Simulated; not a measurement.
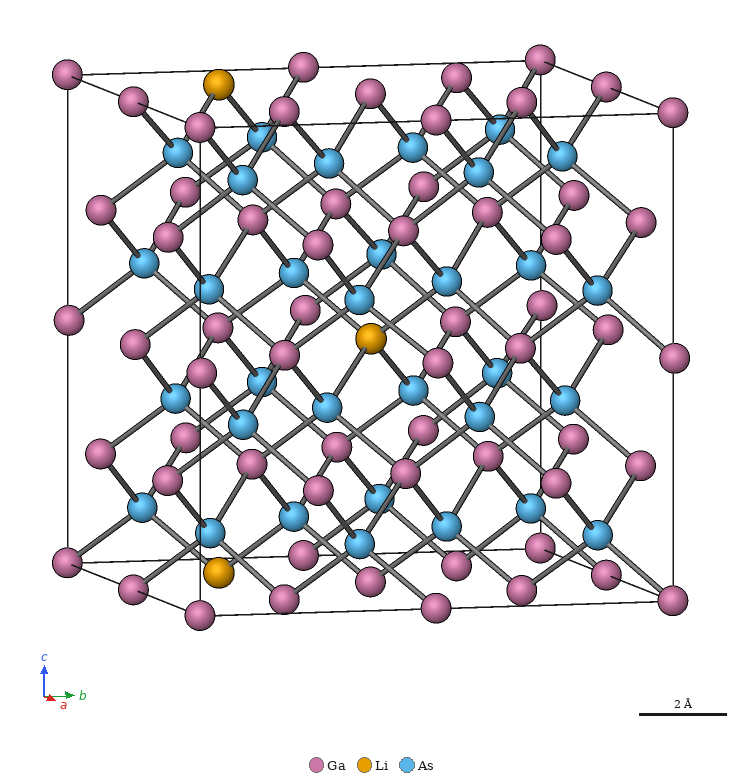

*The starting structure (ball-and-stick view of the cell of the calculation, seen slightly off an axis). An atom can appear more than once, as a periodic image.*

Near neighbours in the periodic cell (some may lie outside the picture): Ga has 4 As at 2.39 to 2.52 Å; Li has 4 As at 2.39 to 2.48 Å; As has 3 Ga at 2.41 to 2.50 Å and 1 Li at 2.39 to 2.48 Å; As has 4 Ga at 2.39 to 2.52 Å.

**Ga30Li2As32: geometry relaxation (part 1 of 2)**

System: Ga30Li2As32 (defect cell, 64 atoms in the cell).
Method: DFT, PBEsol, PAW, plane waves.

**The program's output**
```
Pseudopotentials: kind: paw
Functional definition: PBEsol
  exchange = pbesol_x
  correlation = pbesol_c
Crystal: 64 atoms, lattice volume = 1450.572 Å³
Basis set: ecut = 420 eV, 28353 PW (Γ), exchange–correlation on 160×160×160 points (8 copies of the dense FFT grid, shifted against one another)
Bands: 526, of which v1, the nominal top of the filled ones, is band 438 counted from 1 (437 counted from 0)
Symmetry: 1 space group operations
k-points: 1
Non-local potential: Ga, projectors of the file, l = 0: 2, l = 1: 2, l = 2: 3, l = 3: 1
Non-local potential: Li, projectors of the file, l = 0: 3, l = 1: 2, l = 2: 1
Non-local potential: As, projectors of the file, l = 0: 2, l = 1: 2, l = 2: 3, l = 3: 1
PAW form: soft (Blöchl's): semilocal exchange-correlation on the pseudo side does not see the compensation charge
PAW frozen core: Ga, regenerated for the run's functional, and the local potential with it (the file was generated under x = pbe(κ = 0.804, μ = 0.2195149727645171), c = pbe(β = 0.06672455060314922))
PAW frozen core: As, regenerated for the run's functional, and the local potential with it (the file was generated under x = pbe(κ = 0.804, μ = 0.2195149727645171), c = pbe(β = 0.06672455060314922))
PAW one-centre angular grid: Ga, 590 points (default); XC on 64 Gauss nodes
PAW one-centre angular grid: Li, 110 points (default); XC on 64 Gauss nodes
PAW one-centre angular grid: As, 590 points (default); XC on 64 Gauss nodes
Initial density: superposition of atomic densities (neutral atoms: chi_scale 0, normalization atom), corrected by the library's trained network
Initial wavefunctions: pseudopotential atomic-orbital guess
Functional: x = pbesol(κ = 0.804, μ = 0.12345679012345678), c = pbesol(β = 0.046)
SCF iter   1: F=—  HF=-266736.455946 eV  |F-HF|=—  |Δ(HF+E_count)|=         —  Δρ=5.35e-3  dr2=1.18e0  ethr=1.77e-3  ⟨swp⟩=6.0  Hψ=1744  notcnv=0  defer=1
preconditioner: auto → Resta (q_TF=auto, 2.508 Å⁻¹)  ε∞=3.6  [insulator: Δε(μ)=0.321 eV  Ē_g=14.198 eV  σ=0.010 eV  W_gap=1.00  n_scr=388 (ndim 8)  ℏωp=22.9 eV  f_vac=0.085  D(μ)=0.00/eV (n_scr^D=0)  ε∞_Penn≈3.6]
SCF iter   2: F=—  HF=-266736.201828 eV  |F-HF|=—  |Δ(HF+E_count)|=   2.54e-1  Δρ=2.42e-3  dr2=1.91e-1  ethr=1.35e-4  ⟨swp⟩=3.0  Hψ=630  notcnv=0  defer=81
SCF iter   3: F=—  HF=-266736.176850 eV  |F-HF|=—  |Δ(HF+E_count)|=   2.50e-2  Δρ=1.30e-3  dr2=6.15e-2  ethr=2.18e-5  ⟨swp⟩=2.0  Hψ=766  notcnv=0  defer=81
SCF iter   4: F=—  HF=-266736.173170 eV  |F-HF|=—  |Δ(HF+E_count)|=   3.68e-3  Δρ=5.46e-4  dr2=1.34e-2  ethr=7.02e-6  ⟨swp⟩=2.0  Hψ=768  notcnv=0  defer=81
SCF iter   5: F=—  HF=-266736.172640 eV  |F-HF|=—  |Δ(HF+E_count)|=   5.30e-4  Δρ=3.00e-4  dr2=5.75e-3  ethr=1.53e-6  ⟨swp⟩=2.0  Hψ=849  notcnv=0  defer=81
SCF iter   6: F=—  HF=-266736.172664 eV  |F-HF|=—  |Δ(HF+E_count)|=   2.35e-5  Δρ=1.50e-4  dr2=1.08e-3  ethr=6.56e-7  ⟨swp⟩=2.0  Hψ=542  notcnv=0  defer=81
SCF iter   7: F=—  HF=-266736.172768 eV  |F-HF|=—  |Δ(HF+E_count)|=   1.04e-4  Δρ=6.22e-5  dr2=1.14e-4  ethr=1.24e-7  ⟨swp⟩=2.0  Hψ=739  notcnv=0  defer=81
SCF iter   8: F=-266736.172823 eV  HF=-266736.172813 eV  |F-HF|=9.89e-6  |Δ(HF+E_count)|=   4.57e-5  Δρ=2.48e-5  dr2=8.87e-6  ethr=2.57e-9  ⟨swp⟩=9.0  Hψ=2811  notcnv=0
SCF 1 converged in 8 iterations: F = -266736.172823 eV  dr2 = 8.87e-6
  greatest PAW one-centre occupation: 1.000 electrons in one spin orbital (limit 2), on the Li atom at site 31 (counted from 0), in its partial waves of l = 0
relax step   1: F+E_penalty+E_count = -266736.17282324 eV  Δ(F+E_penalty+E_count) = +0.000e0 eV  max|allowed force component| = 8.146e-1 eV/Å  Δτ_max = 0.0000 Å  (8 SCF iters, dr2 threshold 2.25e-5 eV, accepted)
Initial density: handed on by an earlier stage of this run
Initial wavefunctions: those handed on with the density
iter 1 solved again at ethr=2.29e-5 eV; its pass at ethr=3.10e-3 eV (dr2=2.00e-1 eV) is discarded
SCF iter   1: F=—  HF=-266736.762781 eV  |F-HF|=—  |Δ(HF+E_count)|=         —  Δρ=5.34e-3  dr2=2.01e-1  ethr=2.29e-5  ⟨swp⟩=2.0  Hψ=1557  notcnv=0  defer=81
preconditioner: auto → Resta (q_TF=auto, 2.508 Å⁻¹)  ε∞=3.6  [insulator: Δε(μ)=0.356 eV  Ē_g=14.217 eV  σ=0.010 eV  W_gap=1.00  n_scr=388 (ndim 8)  ℏωp=22.9 eV  f_vac=0.065  D(μ)=0.00/eV (n_scr^D=0)  ε∞_Penn≈3.6]
SCF iter   2: F=—  HF=-266736.728160 eV  |F-HF|=—  |Δ(HF+E_count)|=   3.46e-2  Δρ=2.65e-3  dr2=4.43e-2  ethr=2.29e-5  ⟨swp⟩=2.0  Hψ=549  notcnv=0  defer=81
SCF iter   3: F=—  HF=-266736.726651 eV  |F-HF|=—  |Δ(HF+E_count)|=   1.51e-3  Δρ=8.31e-4  dr2=2.35e-2  ethr=5.06e-6  ⟨swp⟩=2.0  Hψ=768  notcnv=0  defer=81
SCF iter   4: F=—  HF=-266736.723443 eV  |F-HF|=—  |Δ(HF+E_count)|=   3.21e-3  Δρ=2.35e-4  dr2=1.91e-3  ethr=2.68e-6  ⟨swp⟩=2.0  Hψ=842  notcnv=0  defer=81
SCF iter   5: F=—  HF=-266736.723476 eV  |F-HF|=—  |Δ(HF+E_count)|=   3.25e-5  Δρ=1.21e-4  dr2=1.01e-3  ethr=2.18e-7  ⟨swp⟩=2.0  Hψ=760  notcnv=0  defer=81
SCF iter   6: F=—  HF=-266736.723376 eV  |F-HF|=—  |Δ(HF+E_count)|=   9.98e-5  Δρ=4.24e-5  dr2=6.11e-5  ethr=1.15e-7  ⟨swp⟩=2.0  Hψ=757  notcnv=0  defer=81
SCF iter   7: F=-266736.723376 eV  HF=-266736.723378 eV  |F-HF|=2.03e-6  |Δ(HF+E_count)|=   1.89e-6  Δρ=1.92e-5  dr2=1.11e-5  ethr=4.73e-9  ⟨swp⟩=10.0  Hψ=2049  notcnv=0
SCF 2 converged in 7 iterations: F = -266736.723376 eV  dr2 = 1.11e-5
relax step   2: F+E_penalty+E_count = -266736.72337572 eV  Δ(F+E_penalty+E_count) = -5.506e-1 eV  max|allowed force component| = 1.797e-1 eV/Å  Δτ_max = 0.1449 Å  (7 SCF iters, dr2 threshold 4.15e-5 eV, accepted)
preconditioner: auto → Resta (q_TF=auto, 2.508 Å⁻¹)  ε∞=3.6  [insulator: Δε(μ)=0.352 eV  Ē_g=14.217 eV  σ=0.010 eV  W_gap=1.00  n_scr=388 (ndim 8)  ℏωp=22.9 eV  f_vac=0.065  D(μ)=0.00/eV (n_scr^D=0)  ε∞_Penn≈3.6]
SCF 3 converged in 7 iterations: F = -266736.748634 eV  dr2 = 1.03e-6
relax step   3: F+E_penalty+E_count = -266736.74863375 eV  Δ(F+E_penalty+E_count) = -2.526e-2 eV  max|allowed force component| = 1.247e-1 eV/Å  Δτ_max = 0.0731 Å  (7 SCF iters, dr2 threshold 2.02e-6 eV, accepted)
SCF iter   1: F=—  HF=-266736.760810 eV  |F-HF|=—  |Δ(HF+E_count)|=         —  Δρ=1.12e-3  dr2=9.21e-3  ethr=1.10e-5  ⟨swp⟩=3.0  Hψ=801  notcnv=0  defer=81
preconditioner: auto → Resta (q_TF=auto, 2.508 Å⁻¹)  ε∞=3.6  [insulator: Δε(μ)=0.354 eV  Ē_g=14.211 eV  σ=0.010 eV  W_gap=1.00  n_scr=388 (ndim 8)  ℏωp=22.9 eV  f_vac=0.065  D(μ)=0.00/eV (n_scr^D=0)  ε∞_Penn≈3.6]
SCF iter   2: F=—  HF=-266736.759308 eV  |F-HF|=—  |Δ(HF+E_count)|=   1.50e-3  Δρ=5.64e-4  dr2=2.05e-3  ethr=1.05e-6  ⟨swp⟩=1.0  Hψ=605  notcnv=0  defer=81
SCF iter   3: F=—  HF=-266736.760907 eV  |F-HF|=—  |Δ(HF+E_count)|=   1.60e-3  Δρ=1.91e-4  dr2=9.05e-4  ethr=2.34e-7  ⟨swp⟩=3.0  Hψ=756  notcnv=0  defer=81
SCF iter   4: F=—  HF=-266736.761763 eV  |F-HF|=—  |Δ(HF+E_count)|=   8.56e-4  Δρ=4.41e-5  dr2=6.65e-5  ethr=1.03e-7  ⟨swp⟩=2.0  Hψ=755  notcnv=0  defer=81
SCF iter   5: F=—  HF=-266736.761762 eV  |F-HF|=—  |Δ(HF+E_count)|=   2.40e-7  Δρ=2.22e-5  dr2=3.74e-5  ethr=7.59e-9  ⟨swp⟩=2.0  Hψ=817  notcnv=0  defer=81
SCF iter   6: F=—  HF=-266736.761759 eV  |F-HF|=—  |Δ(HF+E_count)|=   3.87e-6  Δρ=6.89e-6  dr2=1.51e-6  ethr=4.27e-9  ⟨swp⟩=2.0  Hψ=759  notcnv=0  defer=81
SCF iter   7: F=-266736.761758 eV  HF=-266736.761759 eV  |F-HF|=4.19e-8  |Δ(HF+E_count)|=   6.58e-8  Δρ=3.03e-6  dr2=2.41e-7  ethr=1.11e-10  ⟨swp⟩=10.0  Hψ=2093  notcnv=0
SCF 4 converged in 7 iterations: F = -266736.761758 eV  dr2 = 2.41e-7
relax step   4: F+E_penalty+E_count = -266736.76175850 eV  Δ(F+E_penalty+E_count) = -1.312e-2 eV  max|allowed force component| = 3.582e-2 eV/Å  Δτ_max = 0.0250 Å  (7 SCF iters, dr2 threshold 9.73e-7 eV, accepted)
SCF iter   1: F=—  HF=-266736.760677 eV  |F-HF|=—  |Δ(HF+E_count)|=         —  Δρ=3.25e-4  dr2=1.67e-3  ethr=1.18e-6  ⟨swp⟩=3.0  Hψ=1063  notcnv=0  defer=81
preconditioner: auto → Resta (q_TF=auto, 2.508 Å⁻¹)  ε∞=3.6  [insulator: Δε(μ)=0.354 eV  Ē_g=14.209 eV  σ=0.010 eV  W_gap=1.00  n_scr=388 (ndim 8)  ℏωp=22.9 eV  f_vac=0.065  D(μ)=0.00/eV (n_scr^D=0)  ε∞_Penn≈3.6]
SCF iter   2: F=—  HF=-266736.760414 eV  |F-HF|=—  |Δ(HF+E_count)|=   2.63e-4  Δρ=1.56e-4  dr2=2.79e-4  ethr=1.90e-7  ⟨swp⟩=2.0  Hψ=889  notcnv=0  defer=81
SCF iter   3: F=—  HF=-266736.760341 eV  |F-HF|=—  |Δ(HF+E_count)|=   7.21e-5  Δρ=7.13e-5  dr2=7.69e-5  ethr=3.19e-8  ⟨swp⟩=2.0  Hψ=755  notcnv=0  defer=81
SCF iter   4: F=—  HF=-266736.763016 eV  |F-HF|=—  |Δ(HF+E_count)|=   2.67e-3  Δρ=1.67e-5  dr2=1.06e-5  ethr=8.77e-9  ⟨swp⟩=2.0  Hψ=883  notcnv=0  defer=81
SCF iter   5: F=—  HF=-266736.763016 eV  |F-HF|=—  |Δ(HF+E_count)|=   5.49e-7  Δρ=7.75e-6  dr2=3.46e-6  ethr=1.21e-9  ⟨swp⟩=2.0  Hψ=731  notcnv=0  defer=81
SCF iter   6: F=—  HF=-266736.763015 eV  |F-HF|=—  |Δ(HF+E_count)|=   3.18e-7  Δρ=3.21e-6  dr2=4.64e-7  ethr=3.95e-10  ⟨swp⟩=2.0  Hψ=759  notcnv=0  defer=81
SCF iter   7: F=-266736.763015 eV  HF=-266736.763015 eV  |F-HF|=7.57e-10  |Δ(HF+E_count)|=   4.56e-8  Δρ=1.20e-6  dr2=2.86e-8  ethr=1.14e-11  ⟨swp⟩=9.0  Hψ=1976  notcnv=0
SCF 5 converged in 7 iterations: F = -266736.763015 eV  dr2 = 2.86e-8
relax step   5: F+E_penalty+E_count = -266736.76301517 eV  Δ(F+E_penalty+E_count) = -1.257e-3 eV  max|allowed force component| = 6.503e-3 eV/Å  Δτ_max = 0.0177 Å  (7 SCF iters, accepted)
```

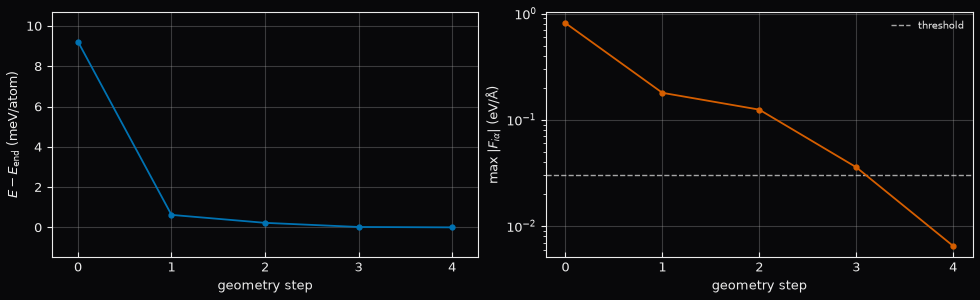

*Progress of the relaxation, step by step (the first geometry is step 0 here and step 1 in the log).*

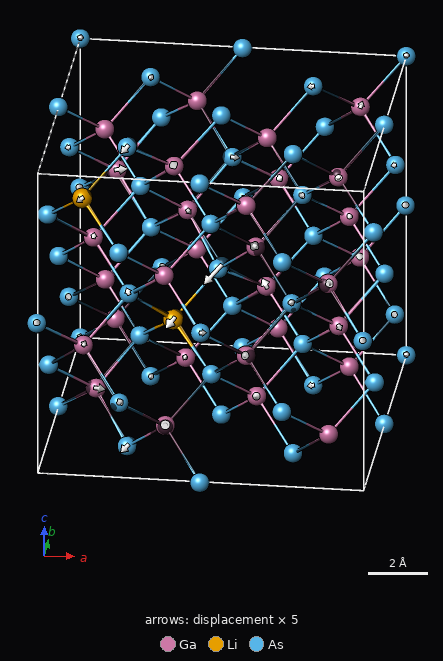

*Start (faint) and end (solid) with the displacements as white arrows, magnified 5 times (ball-and-stick view of the cell of the calculation (origin shifted), seen at an oblique angle).*

The atom that moves furthest is As40 (0.20 Å). Largest moves by element: As 0.20 Å, Li 0.12 Å, Ga 0.10 Å. The cell stays as it was. Distances before and after: Ga16–As50 2.495 → 2.409 Å, Li31–As40 2.481 → 2.399 Å, Ga21–As61 2.496 → 2.423 Å, Ga12–As61 2.483 → 2.410 Å. Among the angles that change: As40–Ga14–As48 108.0° → 116.1°, Ga14–As40–Ga30 111.4° → 104.9°, As40–Ga22–As56 109.0° → 115.1°. The energy falls by 9.2 meV per atom in 4 geometry steps. The largest force component goes from 0.81 to 0.0065 eV/Å. (Atoms are counted from 1 in the order of the input.)

```
SCF converged after 7 iterations
Free energy (F): -266736.763015 eV
Harris-Foulkes:  -266736.763015 eV  (|F-HF|=7.57e-10)
Internal energy: -266736.763015 eV  (E = F + TS)
E sigma→0 (E₀):  -266736.763015 eV
Entropy (-TS):   -0.000000 eV (-0.000 meV/atom)
Fermi energy:    7.466755 eV
--- Per-component energies (eV) ---
  E_band       = -10411.398600
  E_kinetic    = 6822.754583
  E_local      = -123263.607671  (includes V_loc(G=0)·N_el)
  E_nonlocal   = -8678.358424
  E_hartree    = 61986.869251
  E_xc         = -4592.308359
  E_vxc        = -4303.707362  (∫ρ·V_xc dr)
  E_paw        = -115897.647171  (= ΣΔE_a)
  E_vpaw       = -4962.213710  (= ΣTr[D̂ρ^β])
  E_aug_tail   = -0.003868  (compensation charges beyond the density's cutoff)
  E_ewald      = -83171.276410
  E_core_change = 56.815052  (= ΣΔE_core)
  E_smearing   = -0.000000  (= −TS)
  E_closure    = 0.000000  (closes the sum)
  Σ components = -266736.763015   (vs F -266736.763015, Δ=0.00e0)
--- Forces (eV/Å), atoms counted from 1 ---
  atom   1  Ga    -0.00151455    -0.00207943     0.00172485
  atom   2  Ga     0.00168378     0.00199404    -0.00297878
  atom   3  Ga    -0.00059313    -0.00415242     0.00174943
  atom   4  Ga    -0.00142509     0.00085341    -0.00195829
  atom   5  Ga    -0.00014308    -0.00285714     0.00029755
  atom   6  Ga     0.00236908     0.00173105    -0.00134645
  atom   7  Ga     0.00247116     0.00025511     0.00196337
  atom   8  Ga    -0.00044964    -0.00012037     0.00319353
  atom   9  Ga     0.00067760     0.00270805    -0.00077710
  atom  10  Ga    -0.00287735     0.00315834    -0.00026756
  atom  11  Ga    -0.00261438     0.00078609     0.00083624
  atom  12  Ga     0.00495975    -0.00028867     0.00223354
  atom  13  Ga    -0.00074037     0.00122911    -0.00106440
  atom  14  Ga    -0.00091842    -0.00164537     0.00006162
  atom  15  Ga     0.00506324     0.00378493     0.00052553
  atom  16  Ga    -0.00336159    -0.00103742     0.00347686
  atom  17  Ga    -0.00065091     0.00044072     0.00059564
  atom  18  Ga     0.00330011    -0.00267922     0.00248345
  atom  19  Ga     0.00063653     0.00156742     0.00062859
  atom  20  Ga     0.00306559     0.00252921     0.00046033
  atom  21  Ga     0.00175845     0.00263256    -0.00050487
  atom  22  Ga     0.00143866     0.00193753     0.00130949
  atom  23  Ga     0.00365740     0.00367814     0.00276746
  atom  24  Ga    -0.00223338    -0.00201514     0.00181792
  atom  25  Ga    -0.00126056     0.00242075    -0.00129584
  atom  26  Ga     0.00193813     0.00285081    -0.00318044
  atom  27  Ga     0.00160106     0.00051846     0.00134366
  atom  28  Ga    -0.00243301     0.00125847     0.00005889
  atom  29  Ga    -0.00272267     0.00127608    -0.00079187
  atom  30  Ga     0.00188045    -0.00086319     0.00184967
  atom  31  Li    -0.00461903    -0.00389702    -0.00030621
  atom  32  Li     0.00287433     0.00053562    -0.00166156
  atom  33  As    -0.00097658    -0.00026970     0.00362319
  atom  34  As    -0.00045665    -0.00185197    -0.00339381
  atom  35  As    -0.00256448    -0.00227891     0.00192445
  atom  36  As    -0.00014040     0.00019343    -0.00070453
  atom  37  As     0.00170928     0.00027786     0.00077525
  atom  38  As    -0.00349631    -0.00030680    -0.00231854
  atom  39  As    -0.00224566    -0.00525780     0.00078380
  atom  40  As    -0.00198722     0.00033743    -0.00456661
  atom  41  As    -0.00594186    -0.00335396    -0.00170008
  atom  42  As     0.00090462    -0.00090123     0.00212324
  atom  43  As     0.00109627     0.00035007    -0.00064274
  atom  44  As    -0.00386741     0.00031164    -0.00198275
  atom  45  As     0.00071802     0.00405752    -0.00187663
  atom  46  As    -0.00002462    -0.00488023    -0.00310810
  atom  47  As     0.00650302     0.00177283    -0.00257030
  atom  48  As    -0.00257018    -0.00303776     0.00637216
  atom  49  As    -0.00395752    -0.00047009    -0.00111431
  atom  50  As     0.00133558     0.00244216     0.00138683
  atom  51  As     0.00462324     0.00035891    -0.00083509
  atom  52  As    -0.00291211     0.00006546     0.00012749
  atom  53  As     0.00066070     0.00236566     0.00346513
  atom  54  As     0.00340109    -0.00292612    -0.00228819
  atom  55  As     0.00041623    -0.00450853    -0.00093769
  atom  56  As    -0.00416252    -0.00005901    -0.00076264
  atom  57  As    -0.00024222    -0.00212777    -0.00473618
  atom  58  As     0.00027262     0.00365782     0.00209473
  atom  59  As     0.00214785     0.00125162     0.00178519
  atom  60  As     0.00009592     0.00330506    -0.00240723
  atom  61  As     0.00171083     0.00047730    -0.00343206
  atom  62  As     0.00044766    -0.00261727     0.00206740
  atom  63  As    -0.00128702     0.00089924     0.00058284
  atom  64  As    -0.00004510    -0.00381014    -0.00099153
  max |Σ_I F_I| component: 2.28e-5 eV/Å
--- Band table (eV) ---
```

Timing: the PBEsol relaxation behind this (64 atoms in its input) needed 6.9 s of wall time on one NVIDIA H100 GPU, with 4 threads of AMD EPYC 7R13. Command: `dft run in.yaml --threads 4 --pin off --max-ram 42750MiB --runs-dir r --events-out ev --progress --plain --backend cuda --devices 0, --max-vram 37GiB`. The host was shared, so the time is rough. The program was a development build.
